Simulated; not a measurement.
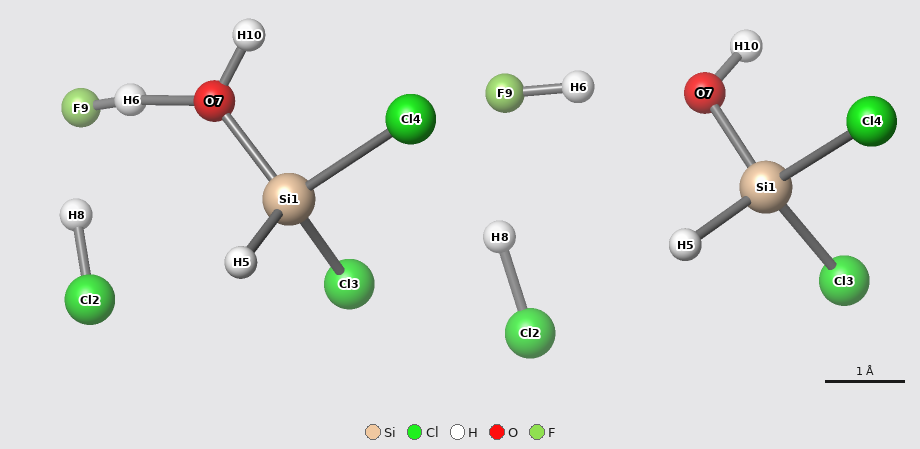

Two geometries of SiH4OCl3F (started from a transition state, displaced along its imaginary mode), drawn at one scale. One is the start of a relaxation, the other its converged end. A ball-and-stick model, seen at a tilt.

Theory: RKS PBE0-D4/def2-TZVP. (force threshold 0.005 eV/Å; at most 200 steps)

Which of the two is the end point?

Answer. The right one is the relaxed one. The largest move after the best rigid fit is that of H10, 1.05 Å. By element the largest moves are H 1.05 Å, F 0.88 Å, Cl 0.79 Å, O 0.45 Å, Si 0.28 Å. Some distances before and after: Si1–Cl2 2.991 → 3.889 Å, H6–O7 1.356 → 1.638 Å, H6–F9 0.805 → 0.947 Å, Cl2–H8 1.209 → 1.295 Å. Among the angles between lasting bonds that change: Si1–O7–H10 109.3° → 118.1°, H5–Si1–O7 114.5° → 106.5°, Cl4–Si1–O7 101.2° → 108.8°. Among other motions, groups turn about Si1–O7 by about 55°. The energy falls by 40.6 kcal/mol in 29 accepted moves (34 points after the start). The largest force component goes from 14 to 0.0035 eV/Å. The line search rejected the trial steps at points 5, 8, 19, 23 of the run, counted from 0. 1 step only repeated the SCF at the same geometry. The run took 95 s on 8 threads of Arm Neoverse V2, with other jobs on the host.
